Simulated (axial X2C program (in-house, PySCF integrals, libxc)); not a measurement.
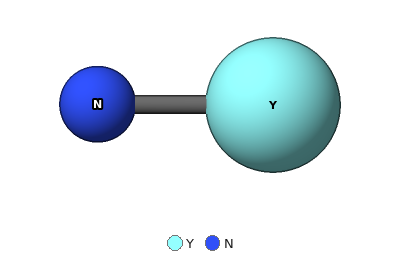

*The molecule at the reference distance of 1.848 Å.*

**YN⁻: relativistic diatomic calculation**

System: YN⁻, single determinant with M_S = 1/2 and |Λ| = 1 (not the lowest found).
Method: PBE0, spin-free X2C-1e, Y dyall-acv3z, N dyall-av3z (cores contracted) (axial X2C program (in-house, PySCF integrals, libxc)).

### Key numbers

- outcome: converged; a filled level lies above zero
- largest ⟨S²⟩ along the curve: 0.77
- hardware: 1 thread of INTEL XEON PLATINUM @ 2.30GHz (Emerald Rapids), 24 GiB of memory available, shared host
- wall time: 8.1 s
- peak memory: 0.65 GiB

### Remarks

The highest filled level (PBE0, up to 0.16 eV) lies above zero. That is common for anions, where the functional's self-interaction leaves the outer electrons unbound; only the finite basis holds them, so such levels depend on it. Limits: 5 of the 10 points asked for were kept.

### The input
```
{"zs": [39, 7], "q": -1, "bas": ["dyall-acv3z", "dyall-av3z"], "levels": ["PBE0", "HF", "PBEsol"], "cc": true, "r0": 1.9, "thr": -1.0, "nmax": 90, "npts": 10, "nst": 2, "ntry": 6}
```

The line is the task of a batch: nuclear charges, charge, bases, the levels to run, a first guess of the distance and further settings. This report covers PBE0 without spin-orbit coupling. The log is that of the reference distance 1.848 Å, started from orbitals converged before.

The run was one of a batch that the task file lists, launched with:
```bash
python <driver script> task.json out
```

### Output
```
spin-free X2C-1e  PBE0
basis functions 227  fitting functions 1070  grid points 5075
iter        total energy     max residual
   1      -3439.389562424     3.31e-05
   2      -3439.389562457     3.39e-05
   3      -3439.389562464     3.83e-05
   4      -3439.389562478     1.82e-05
   5      -3439.389562481     3.70e-06
converged
one-electron -4916.39057036  Coulomb 1515.95643694  exact exchange -28.78659847  xc functional -88.34273675  nuclear repulsion 78.17390616
```

### The points of the curve

| R (Å) | E (hartree) | dipole (D; origin at the first atom, positive when the second is positive) | highest filled (eV) | lowest empty (eV) |
| --- | --- | --- | --- | --- |
| 1.737 | −3439.367520 | −0.41 | 0.16 | 0.50 |
| 1.793 | −3439.381002 | −1.01 | 0.10 | 0.78 |
| 1.848 | −3439.389562 | −1.58 | 0.05 | 1.03 |
| 1.913 | −3439.394553 | −2.21 | −0.01 | 1.27 |
| 1.977 | −3439.395279 | −2.81 | −0.07 | 1.48 |

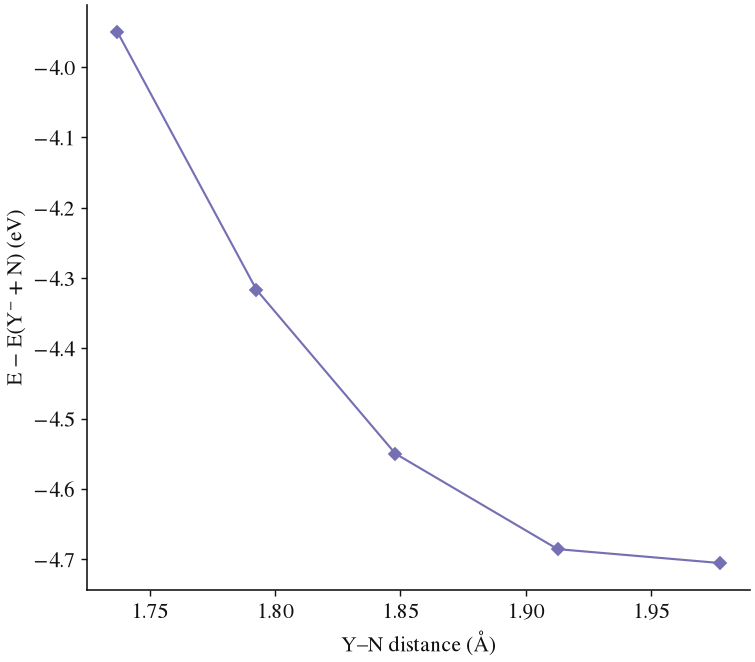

*Energy at 5 bond lengths, for one set of occupations held fixed; the line joins the points.*

The lowest point is at 1.98 Å, the end of the range, so no minimum is bracketed. The lowest point lies 4.71 eV below Y⁻ + N.

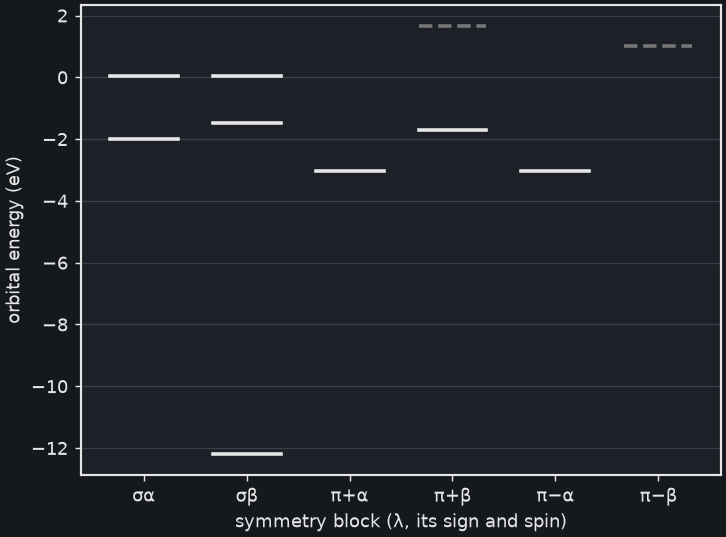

*Orbital energies near the frontier at 1.85 Å, filled (solid) and empty (dashed); a label such as π−α means λ = −1 and α spin.*

The highest filled orbital (σβ; 70 % Y s, 11 % Y p) lies at 0.05 eV, the lowest empty one (π−β; 58 % N p, 33 % Y d) at 1.03 eV. A filled level above zero is held only by the finite basis .
